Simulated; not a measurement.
# 6 H2O + 1 Li + 1 OH in a periodic box: molecular dynamics, part 2 of 3

Purpose: to see how the packed molecules move, order and perhaps react. The start is relaxed first. Runs: 300 steps of 0.75 fs under a Langevin thermostat at 500 K; 400 steps of 0.75 fs at constant energy, with velocities drawn for 500 K. The molecules were packed at random to 1.224 g/cm³.

DFT PBE+D3(BJ), plane waves, PAW, scalar-relativistic, no spin polarisation. Earlier steps stand in the parts before.

**6. What the atoms did**

One step in 22; energies are changes from step 0; msd is the mean square displacement from the start, the centre of mass held:

```tsv
time (fs)	T (K)	potential energy change (meV/atom)	msd H (Å²)	msd O (Å²)	msd Li (Å²)
0.0	476	0.0	0.000	0.000	0.000
16.5	190	33.4	0.036	0.010	0.015
33.0	259	44.2	0.057	0.019	0.058
49.5	393	42.8	0.085	0.042	0.055
66.0	392	53.5	0.131	0.075	0.030
82.5	445	60.0	0.238	0.097	0.018
99.0	482	58.6	0.335	0.115	0.045
115.5	386	56.3	0.464	0.126	0.234
132.0	524	50.9	0.768	0.134	0.223
148.5	440	52.5	1.168	0.144	0.148
165.0	518	43.3	1.350	0.181	0.085
181.5	508	66.2	1.329	0.219	0.014
198.0	618	56.5	1.184	0.272	0.156
214.5	460	73.5	1.225	0.325	0.205
225.0	463	66.5	1.386	0.366	0.118
```

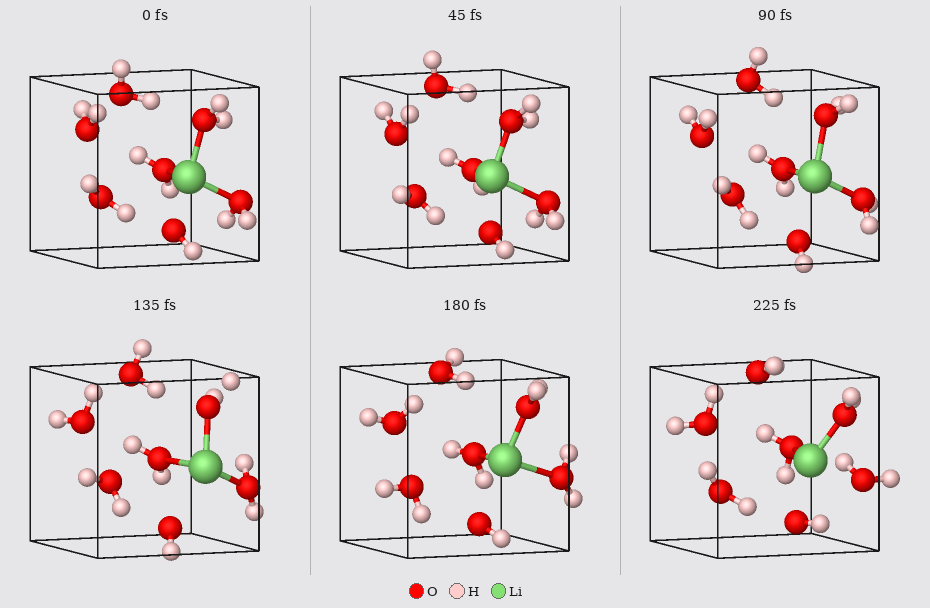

The system at six times, viewed slightly off an axis. Each atom of the cell is drawn once. Atoms are followed across the cell's faces. Sticks join atoms within a bonding distance in each frame.

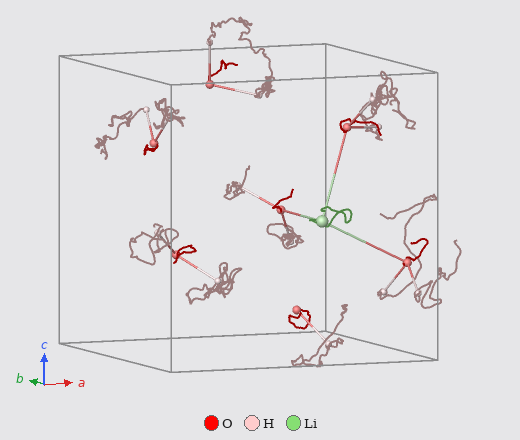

The track of every atom over the whole run, drawn from its starting place (pale balls).

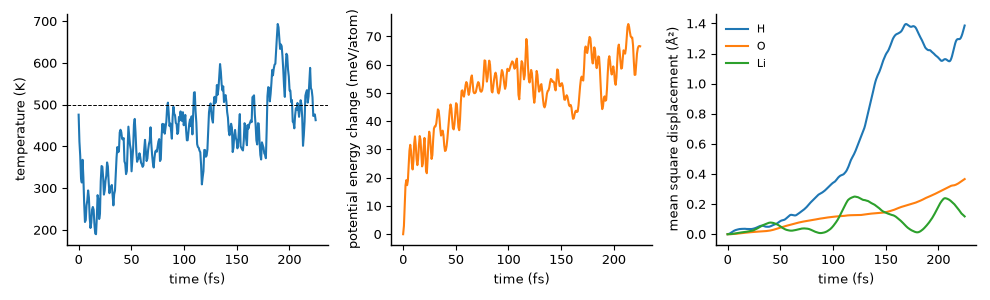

Time series of the run, each on its own scale. The dashed line is the set temperature.

Bonds that form or break, judged by distance (formed within 1.15 times the sum of covalent radii and held on average over 12 fs, broken when stretched by half; pairs already stretched at the start don't count as bonds):

```tsv
time (fs)	bond	event
105.0	H18–O20	forms
118.5	O16–H18	breaks
182.2	O16–H18	forms
224.2	H18–O20	breaks
```

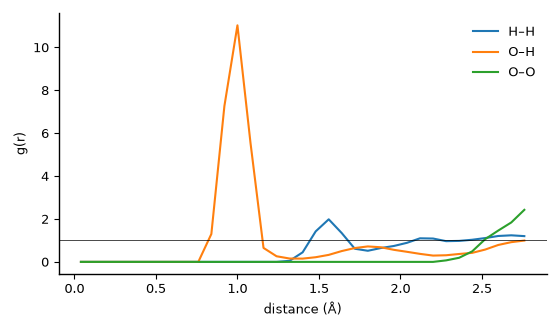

Pair distribution functions over the second half of the run, in bins of 0.08 Å, lightly smoothed, out to 2.8 Å.

First peaks of g(r) (not always the tallest), and, where a minimum follows, the mean number of second-named atoms round a first-named one up to the next minimum:

```tsv
pair	peak (Å)	height	minimum (Å)	neighbours
H–H	1.56	2.0	1.80	1.1
O–H	1.00	11.0	1.40	1.9
```

**7. Positions and forces**

Positions (Å) and forces (eV/Å):

```xyz
21
Lattice="5.638 0.000 0.000 0.000 5.638 0.000 0.000 0.000 5.638" Properties=species:S:1:pos:R:3:forces:R:3 pbc="T T T" time_fs=45.0 T=334 dE=0.9646
O     1.552    1.482   -0.077    1.839   -0.402   -2.216
H     2.412    0.905   -0.273   -1.561    1.349   -0.027
H     1.331    1.272    0.808   -0.515   -0.519    1.757
O     5.066    0.528    1.736   -0.384    0.684   -0.358
H     4.934    1.315    1.129    0.139   -1.384    0.701
H     4.944   -0.336    1.234    0.324    0.429   -0.124
O     1.041    3.574    3.826   -0.047    0.663    1.501
H     1.224    2.900    4.525    0.127   -1.026   -0.395
H     0.892    4.276    4.508   -0.171    0.286   -0.993
O     3.275    2.467    2.671   -0.048    0.457    0.073
H     3.811    3.026    2.062    0.205   -0.287   -0.360
H     2.665    3.145    3.037   -0.267   -0.383    0.327
O     2.253    4.956    1.615   -1.200    1.276    0.928
H     1.529    4.354    1.757   -0.821   -0.396    0.406
H     2.813    4.530    0.996    1.804   -1.412   -1.559
O     3.640    5.853    4.462    1.257   -1.595    1.764
H     4.495    6.332    4.442   -0.283    0.215   -0.272
H     3.979    4.995    5.107   -0.566    0.353   -0.985
Li    3.099    0.521    2.674    0.544    0.528    0.188
O     4.445    3.851    6.089   -0.581    1.851    0.607
H     4.621    3.063    5.599    0.206   -0.688   -0.963
21
Lattice="5.638 0.000 0.000 0.000 5.638 0.000 0.000 0.000 5.638" Properties=species:S:1:pos:R:3:forces:R:3 pbc="T T T" time_fs=90.0 T=495 dE=1.0565
O     1.632    1.500    0.113   -0.041    0.569   -1.655
H     2.336    1.058   -0.445    0.115    0.133    0.119
H     1.795    1.047    0.931    0.224   -0.749    1.080
O     5.269    0.617    1.817    0.420    0.684   -0.019
H     5.814    1.413    1.573   -0.981   -0.850    0.100
H     5.255    0.034    1.036    0.306   -0.119    0.118
O     0.853    3.493    3.774    0.306   -3.587    0.023
H     0.725    2.705    4.430    0.570    1.128   -1.417
H     0.649    4.146    4.401   -0.605    2.300    1.398
O     3.226    2.386    2.714   -0.005   -2.008    1.071
H     3.534    2.964    2.037    0.642    1.068   -1.153
H     2.510    2.809    3.198   -0.488    0.605    0.310
O     2.481    4.841    1.672   -0.582    0.012   -0.301
H     1.848    4.215    2.060   -0.341    0.268    0.103
H     2.863    4.373    0.872    0.631    0.147    0.161
O     3.827    5.903    4.642   -0.272    0.100   -0.769
H     4.551    6.489    4.875    0.254    0.714   -0.189
H     4.230    4.946    5.100   -0.888   -0.436    0.159
Li    3.513    0.424    2.664    0.504    0.351    0.467
O     4.394    3.894    5.798    0.277   -0.158    0.560
H     4.287    3.186    5.151   -0.045   -0.171   -0.166
21
Lattice="5.638 0.000 0.000 0.000 5.638 0.000 0.000 0.000 5.638" Properties=species:S:1:pos:R:3:forces:R:3 pbc="T T T" time_fs=135.0 T=579 dE=0.9599
O     1.745    1.555   -0.032   -0.860    0.612   -0.080
H     2.365    0.925   -0.480    0.713   -0.280   -0.412
H     2.245    1.784    0.761    0.140   -0.122    0.694
O     5.469    0.649    1.873   -0.116    0.572    1.190
H     5.616    1.337    2.585    0.171   -0.568   -1.078
H     5.832    1.001    1.033    0.335    0.089    0.107
O     0.858    3.461    3.910    1.587   -1.941    1.138
H     1.137    3.224    4.861   -0.619   -0.017   -1.587
H     0.298    4.205    3.939   -1.318    1.773    0.267
O     3.071    2.334    2.733   -0.286   -1.838    1.073
H     3.412    2.944    2.109    0.615    1.468   -1.174
H     2.296    2.728    3.180   -0.072    0.347   -0.166
O     2.481    5.039    1.741   -1.521   -0.164    0.332
H     1.569    4.776    1.945   -0.099    0.552    0.502
H     2.646    4.517    0.948    0.861   -0.422   -0.666
O     3.916    5.923    4.582    0.240   -0.456    0.025
H     4.451    6.712    4.783   -0.075   -0.330   -0.089
H     4.139    4.560    5.539   -0.189   -0.123   -0.778
Li    3.782    0.188    2.662    0.004    0.638    0.657
O     3.992    3.639    5.952    0.355   -0.291    0.290
H     3.752    2.983    5.271    0.134    0.503   -0.243
21
Lattice="5.638 0.000 0.000 0.000 5.638 0.000 0.000 0.000 5.638" Properties=species:S:1:pos:R:3:forces:R:3 pbc="T T T" time_fs=180.0 T=542 dE=1.2698
O     1.842    1.792    0.002    0.911    0.342    1.010
H     2.372    0.998   -0.211   -0.068   -0.011   -0.307
H     2.592    2.415    0.402   -1.067   -0.306   -0.741
O     5.596    0.691    2.176    0.249    0.652   -0.581
H     6.050    1.157    2.905   -0.237   -0.074    0.255
H     6.162    1.049    1.438   -0.388   -0.120    0.103
O     0.936    3.494    3.865    1.335    0.375   -0.655
H     1.373    2.906    4.517   -0.103   -0.424    0.198
H     0.025    3.480    4.091   -1.607    0.265    0.334
O     3.191    2.228    2.885    0.293    1.266   -0.744
H     3.627    2.438    2.018    0.288   -0.027    0.222
H     2.792    3.131    2.971   -0.449   -0.812    0.379
O     2.140    4.936    1.601   -1.129    0.352    1.941
H     1.153    4.840    1.592    0.793    0.190    0.491
H     2.422    4.783    0.723    0.756   -0.657   -1.728
O     4.029    5.385    4.632   -0.707    0.221   -0.489
H     4.625    5.921    5.162    0.382    0.188    0.032
H     3.939    4.434    5.254    0.209    0.171   -0.026
Li    3.492    0.367    2.871    0.090   -0.354    0.077
O     3.908    3.507    6.098    0.139   -1.568    0.314
H     4.363    2.751    5.686    0.310    0.331   -0.084
21
Lattice="5.638 0.000 0.000 0.000 5.638 0.000 0.000 0.000 5.638" Properties=species:S:1:pos:R:3:forces:R:3 pbc="T T T" time_fs=225.0 T=463 dE=1.3973
O     2.045    1.685    0.007   -1.047   -0.858   -0.220
H     2.222    0.771    0.297   -0.174    0.189   -0.035
H     2.877    2.219    0.124    0.402    0.180    0.232
O     5.425    0.984    2.082    0.669    1.279    0.828
H     5.118    1.825    2.584    0.735   -1.603   -0.703
H     6.423    1.061    2.076   -1.356    0.026   -0.320
O     0.945    3.419    3.848    0.613    0.263    0.347
H     1.212    3.354    4.809   -0.907   -0.142   -0.997
H     0.060    3.823    3.777   -0.087    0.185    0.560
O     3.447    2.215    3.098   -1.245    0.738   -0.827
H     3.402    2.607    2.166    0.597   -0.343    0.256
H     2.768    2.796    3.522    0.238   -0.836    0.110
O     2.038    4.774    1.463    1.383    0.517   -0.631
H     1.466    4.494    2.202    0.130   -1.087   -0.311
H     2.689    4.088    1.022   -0.978    0.317    1.448
O     4.111    5.016    4.413    0.690    1.938   -0.734
H     4.664    5.743    4.810   -0.568   -0.920   -0.340
H     4.043    4.306    5.084    0.246   -1.194    1.140
Li    3.220    0.095    2.897    0.366    0.339   -0.080
O     4.005    3.147    6.195   -1.542    2.675    0.212
H     4.520    2.376    6.196    1.836   -1.665    0.066
```

On run 1: Against a set 500 K the second half averages 484 K with a spread of 78 K (in equilibrium 21 atoms would scatter by about 89 K, over a far longer run). Bonds change: the first event comes at 105.0 fs (H18–O20 forms). Over the second half H atoms stand 1.1 Å (root mean square) from where they began, and the farthest move is 2.2 Å.

**8. Run 2**

400 steps of 0.75 fs at constant energy, with velocities drawn for 500 K, starting from the last frame of an earlier run, with new velocities.

Input file input.yaml:

```yaml
crystal:
  lattice:
    - [5.637839, 0.0, 0.0]
    - [0.0, 5.637839, 0.0]
    - [0.0, 0.0, 5.637839]
  atoms:
    - { symbol: O, position: [0.36275566, 0.29878797, 0.00127314] }
    - { symbol: H, position: [0.3940479, 0.13678912, 0.05275892] }
    - { symbol: H, position: [0.51023772, 0.39363524, 0.02202636] }
    - { symbol: O, position: [0.96226226, 0.17458797, 0.36924825] }
    - { symbol: H, position: [0.90779084, 0.32368758, 0.45838363] }
    - { symbol: H, position: [1.13934724, 0.1882545, 0.36823474] }
    - { symbol: O, position: [0.16759549, 0.60640113, 0.68253876] }
    - { symbol: H, position: [0.21498933, 0.59484597, 0.85299401] }
    - { symbol: H, position: [0.01073756, 0.67811488, 0.66991564] }
    - { symbol: O, position: [0.61138447, 0.39283549, 0.54942776] }
    - { symbol: H, position: [0.60339782, 0.46233571, 0.3842537] }
    - { symbol: H, position: [0.4908722, 0.49597253, 0.62466863] }
    - { symbol: O, position: [0.36144787, 0.84678561, 0.25953667] }
    - { symbol: H, position: [0.25995273, 0.79716126, 0.39055336] }
    - { symbol: H, position: [0.47697264, 0.72509123, 0.18122406] }
    - { symbol: O, position: [0.72910351, 0.8896116, 0.78270831] }
    - { symbol: H, position: [0.82725218, 1.01865417, 0.85312677] }
    - { symbol: H, position: [0.71708402, 0.76368467, 0.90172592] }
    - { symbol: Li, position: [0.57107081, 0.0168649, 0.51383379] }
    - { symbol: O, position: [0.71030286, 0.55816555, 1.09875263] }
    - { symbol: H, position: [0.80170479, 0.42138379, 1.09890805] }
basis:
  ecutwfc: 420.0
kpoints:
  mp_grid: { grid: [1, 1, 1] }
hamiltonian:
  xc: pbe
  dispersion: d3bj
scf:
  occupations: { method: fermi_dirac, width: 0.02 }
  lower_state_search: "off"
md:
  timestep: 0.75
  n_steps: 400
  ensemble: nve
  temperature: 500.0
  initial_velocities: maxwell_boltzmann
  seed: 587251
```

Launch:

```bash
$ dft run input.yaml --threads 1 --pin off --max-ram 3072MiB --backend cpu --events-out ev --progress --plain --runs-dir out
```

The log of the run (excerpt; [...] marks lines left out):

```text
Warning: md: disabling space-group detection — thermal motion breaks the input geometry's symmetry, so no spatial operation reduces the k-mesh or symmetrises the density; time reversal is kept, so that k and −k are solved as one point where they differ and the mesh holds both, and exact [...]
Warning: RAYON_NUM_THREADS=1 ignored (pool sized by the plan → 1); use --threads N
[...]
Pseudopotentials: kind: paw
Pseudopotential: O, paw, valence charge 6, recommended cutoff 420 eV (normal), O.paw
Pseudopotential: H, paw, valence charge 1, recommended cutoff 420 eV (normal), H.paw
[...]
md step     8: t =     6.00 fs  T =   551.7 K  F+E_penalty+E_count = -4387.21416238 eV  E_kin = 1.426327 eV  conserved = -4385.78783509 eV  (5 SCF iters, 3 dispersion substeps)
[...]
md step    12: t =     9.00 fs  T =   524.3 K  F+E_penalty+E_count = -4387.14221069 eV  E_kin = 1.355369 eV  conserved = -4385.78684193 eV  (6 SCF iters, 3 dispersion substeps)
[...]
md step    16: t =    12.00 fs  T =   510.0 K  F+E_penalty+E_count = -4387.10745511 eV  E_kin = 1.318351 eV  conserved = -4385.78910425 eV  (5 SCF iters, 3 dispersion substeps)
md step    17: t =    12.75 fs  T =   508.5 K  F+E_penalty+E_count = -4387.10446930 eV  E_kin = 1.314601 eV  conserved = -4385.78986795 eV  (5 SCF iters, 3 dispersion substeps)
```

**9. The output, continued: dynamics from the last frame of the run before**

The log, continued (excerpt; [...] marks lines left out):

```text
md step    18: t =    13.50 fs  T =   503.3 K  F+E_penalty+E_count = -4387.09127972 eV  E_kin = 1.301176 eV  conserved = -4385.79010400 eV  (5 SCF iters, 3 dispersion substeps)
[...]
md step    31: t =    23.25 fs  T =   446.4 K  F+E_penalty+E_count = -4386.94832794 eV  E_kin = 1.154015 eV  conserved = -4385.79431340 eV  (6 SCF iters, 3 dispersion substeps)
[...]
  atom   4  O     -0.98409008     1.26851841    -0.41625426
  atom   5  H      0.74364812    -0.53728685    -0.08221977
  atom   6  H     -0.33538644    -0.80470178     1.51958747
  atom   7  O      0.23766782    -1.38823989    -1.85323791
  atom   8  H      0.75342638    -0.12501838    -0.24438365
[...]
--- MD trajectory: 400 steps, t = 0.0 → 300.0 fs ---
  final state: T = 573.8 K   F+E_penalty+E_count = -4387.26959200 eV   E_kin = 1.483492 eV
  conserved energy: peak-to-peak 2.473e-2 eV (1.177e-3 eV/atom) over 300.0 fs
```

Wall time 4.8 min (1 thread of Arm Neoverse V2, shared host); peak memory 0.31 GiB.

**10. Frames and traces**

The trajectory, every 21 steps (energies from step 0); msd is the mean square displacement from the start, the centre of mass held:

```tsv
time (fs)	T (K)	potential energy change (meV/atom)	total energy change (meV/atom)	msd H (Å²)	msd O (Å²)	msd Li (Å²)
0.0	500	0.0	0.00	0.000	0.000	0.000
15.8	477	2.6	-0.24	0.216	0.006	0.082
31.5	507	-1.1	-0.25	0.302	0.033	0.282
47.2	530	-3.9	-0.17	0.254	0.077	0.526
63.0	483	2.1	-0.06	0.552	0.117	0.721
78.8	521	-3.1	-0.55	0.729	0.163	0.748
94.5	508	-0.9	0.08	0.804	0.216	0.494
110.2	658	-19.7	-0.25	0.867	0.268	0.308
126.0	691	-23.5	0.01	0.998	0.328	0.420
141.8	613	-14.4	-0.51	1.129	0.416	0.463
157.5	570	-8.4	0.19	1.337	0.499	0.492
173.2	574	-9.4	-0.29	1.440	0.547	0.554
189.0	634	-16.6	-0.07	1.461	0.579	0.541
204.8	528	-3.3	0.10	1.581	0.596	0.417
220.5	565	-8.2	-0.23	1.457	0.574	0.412
236.2	778	-34.9	-0.62	1.366	0.542	0.331
252.0	598	-12.6	-0.48	1.523	0.527	0.349
267.8	536	-4.5	-0.15	1.730	0.538	0.332
283.5	544	-5.4	0.06	1.885	0.595	0.329
299.2	568	-8.4	-0.12	1.790	0.685	0.321
300.0	574	-9.1	-0.02	1.779	0.689	0.324
```

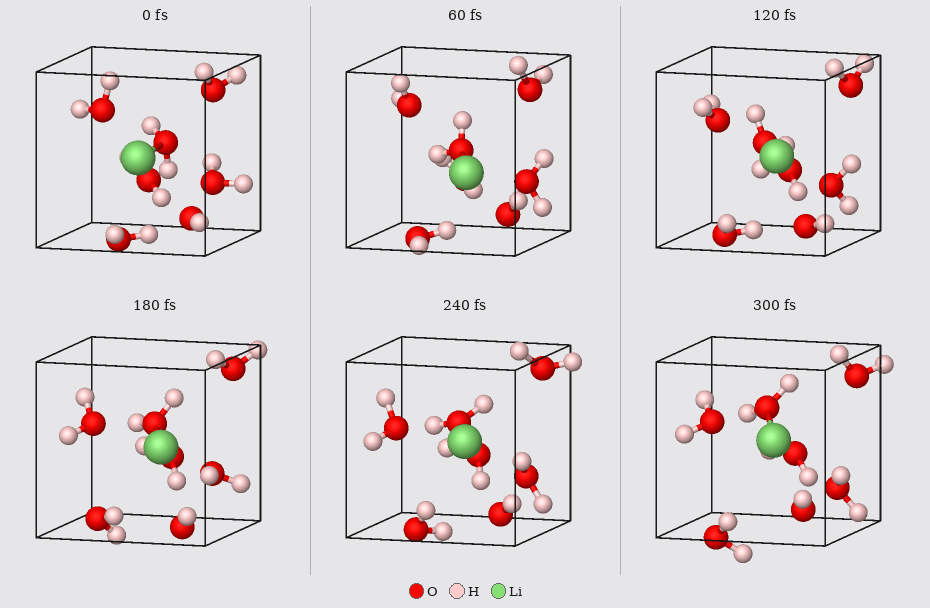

Six frames of the run, seen slightly off an axis. Each atom of the cell is drawn once. Atoms are followed across the cell's faces. Sticks are the contacts of the first frame, kept unless stretched by 40 %.

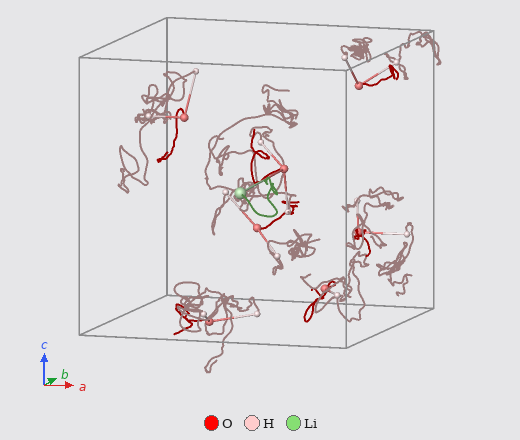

The track of every atom over the whole run, drawn from its starting place (pale balls).

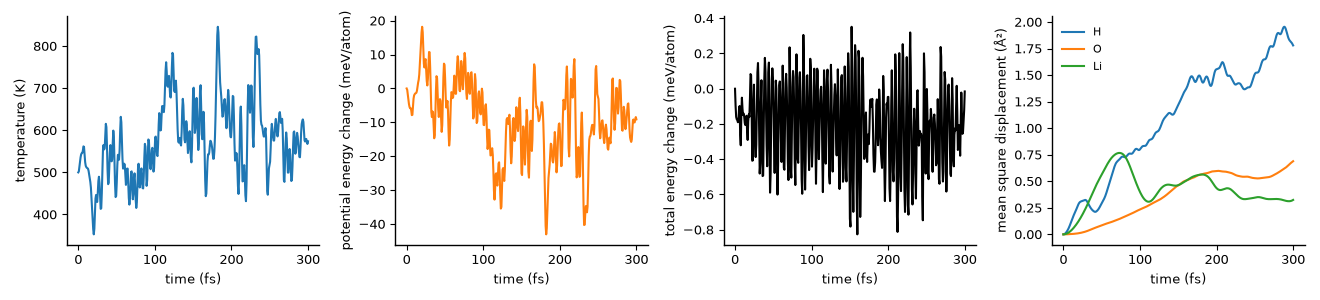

Time series of the run, each on its own scale.

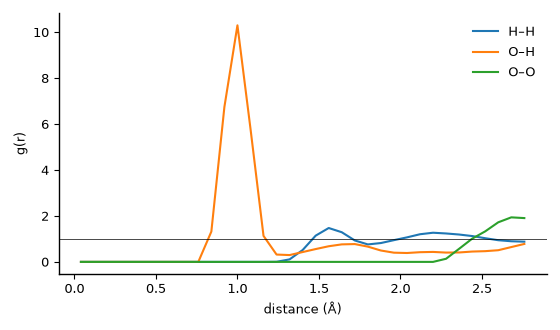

Pair distribution functions over the second half of the run, in bins of 0.08 Å, lightly smoothed, out to 2.8 Å.

First peaks of g(r) (not always the tallest), and, where a minimum follows, the mean number of second-named atoms round a first-named one up to the next minimum:

```tsv
pair	peak (Å)	height	minimum (Å)	neighbours
H–H	1.56	1.5	1.80	1.1
O–H	1.00	10.3	1.32	1.9
```

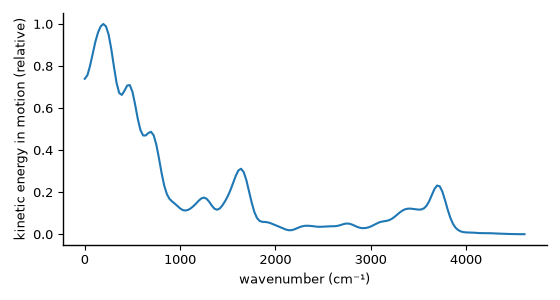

Power spectrum of the mass-weighted velocities; a run of 300 fs resolves no finer than about 220 cm⁻¹.

Maxima of the velocity power spectrum (cm⁻¹, relative height; resolution about 220 cm⁻¹): 190 (100), 470 (71), 690 (49), 1250 (17), 1640 (31), 3420 (12), 3700 (23).

[end of part 2 of 3]
